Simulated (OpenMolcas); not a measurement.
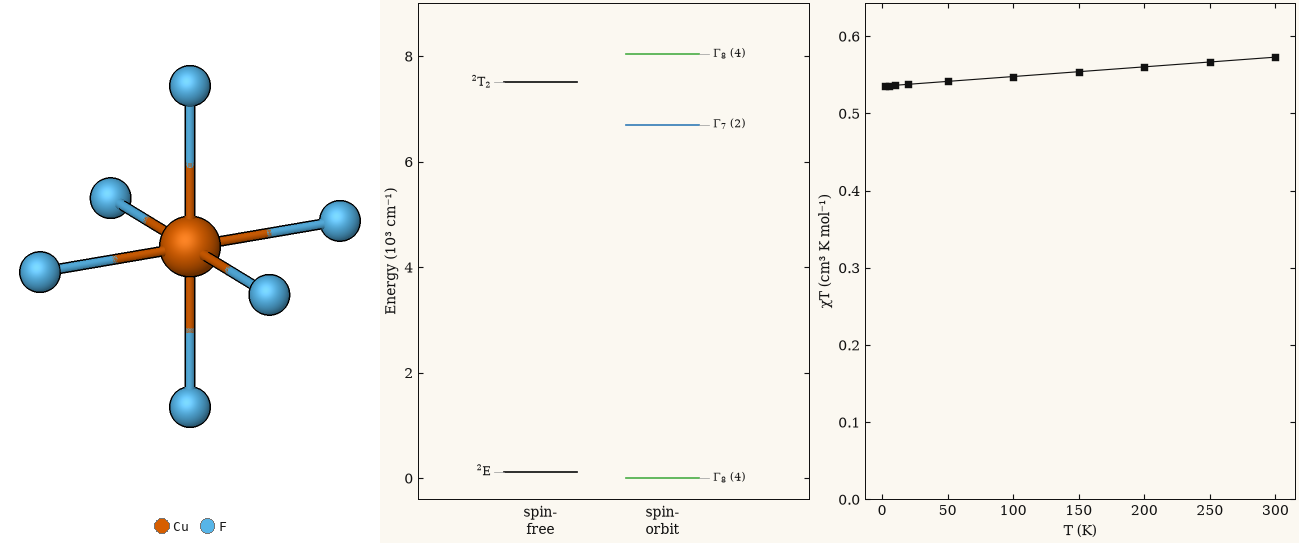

Cu²⁺ (3d⁹) as a dopant in KZnF₃, a cluster with its 6 nearest F⁻ at 2.027 Å (octahedron) embedded in model potentials and point charges; the geometry was set, not optimised, and its levels and susceptibility. Labels give the representation in O, Td, D4 or D3 as the site allows (double group for half-integer spin) where it could be assigned and, in brackets, the degeneracy; spin-free states, where drawn, share the zero of the spin-orbit levels. The calculation used state-averaged SS-CASPT2, IPEA shift 0.25, sigma2 shift 0.3 hartree, closed shells 3s 3p correlated, active space 9 electrons in the shell 3d, basis ANO-RCC-VTZP on the metal and ANO-RCC-VDZP on the ligands, DKH2 scalar Hamiltonian, spin-orbit coupling by RASSI with atomic mean-field integrals (OpenMolcas). Powder susceptibility by Van Vleck's formula.

Q: Describe the ground state and the low levels.

A: The ground level is Γ₈, 4-fold degenerate, 100 % from states of spin multiplicity 2. The next level lies at 6,700 cm⁻¹ (Γ₇). The lowest spin-free state is ²E, from the free-ion D term; of the same spin there follows at 7,380 cm⁻¹ (²T₂) above it. A ligand-field fit to the spin-free states gives |10Dq| = 7,380 cm⁻¹. χT is 0.535 cm³ K mol⁻¹ at 2 K and 0.573 at 300 K, an effective moment of 2.14 μB.

Caveat: orbital doublet at a regular site, Jahn-Teller distortion not allowed for; single d shell for a late 3d ion, CASPT2 field may be too large; the geometry is set by hand, with no relaxation and no charge compensation.

Time and hardware: the OpenMolcas run behind this (15 atoms in its input) needed 31 s on one thread of Arm Neoverse V1. Launch command: `OMP_NUM_THREADS=1 MOLCAS_MEM=2457 MOLCAS_PROJECT=a pymolcas a.inp > a.log`. The host was shared with other jobs.
